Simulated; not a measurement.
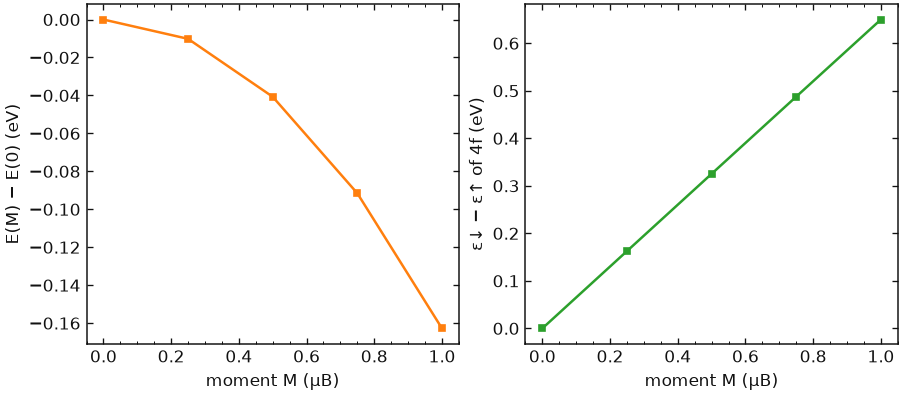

For Ce in [Xe] 4f1 5d1 6s2, the spin moment of the 4f shell is fixed at a series of values. The calculation used the in-house radial solver at this level: scalar-relativistic Kohn-Sham, BLYP, spin-polarised, spherical densities, point nucleus. The plot shows the energy and the exchange splitting.

Describe both curves.

The energy falls with the moment, to −0.163 eV at M = 1 μB, the largest moment run; with one electron or hole in the shell the exact energy would hardly depend on M, so most of the fall is the functional's fractional-spin error. A fit E = −I M²/4 gives an exchange integral I of about 0.65 eV, and the exchange splitting grows nearly in proportion to M, to 0.650 eV (0.65 eV per μB).

Time and hardware: 5 timed runs behind this needed 0.37 to 0.44 s of wall time each (median 0.42 s), on one thread (processor not recorded).
